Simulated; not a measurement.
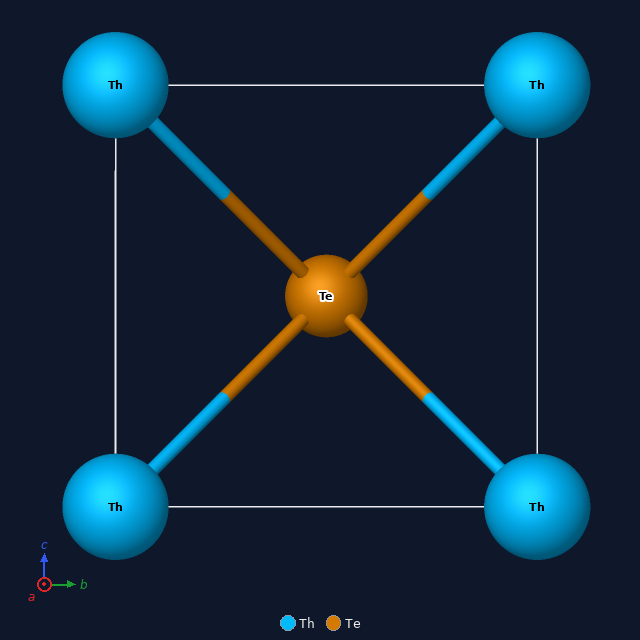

Ball-and-stick model, viewed along the a axis. The conventional unit cell is drawn as a box.

Cell constants: a = 3.885 Å, b = 3.885 Å, c = 3.885 Å, α = 90.00°, β = 90.00°, γ = 90.00°.

The composition is ThTe.

Question: What are the neighbours of Te?

Answer: Eight Th in a cubic arrangement at about 3.4 Å.

Question: What is the topology of the bonding, in broad terms?

Answer: The bonds build a three-dimensional framework.

The cell started as a structure type known for this compound. The cell was then strained or its atoms displaced on purpose. The program was used for an electronic-structure calculation on it.

At this level of theory the cell isn't at rest (stretched, at -6 GPa), so its distances can differ from those at equilibrium, the more so the softer the solid.

Cost: the PBEsol single point behind this (2 atoms in its input) needed 1.3 s of wall time on 4 threads of Arm Neoverse V1, with a peak memory of 0.39 GiB. The host was shared, and the program was a development build.
